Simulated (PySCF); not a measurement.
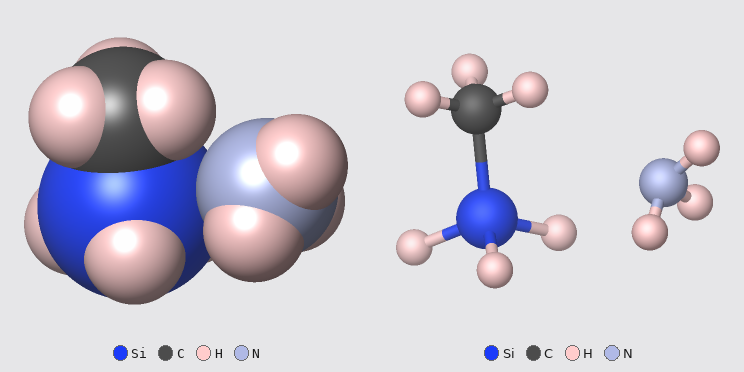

Figure made from data computed with PySCF.

Both panels show the same species.

> What is the molecular formula?

CH₉NSi, 12 atoms: 1 carbon, 9 hydrogen, 1 nitrogen and 1 silicon. Judged by distances it falls into 2 fragments: CH6Si, NH3.

> Count the bonded pairs by element.

3 Si–H, 3 N–H, 3 C–H, 1 C–Si. Sticks follow a distance rule.

Cost: the PBE0-D4/def2-TZVP run behind this (12 atoms in its input) needed 11 min of wall time on 4 threads of Arm Neoverse V2. The host was shared with other jobs.
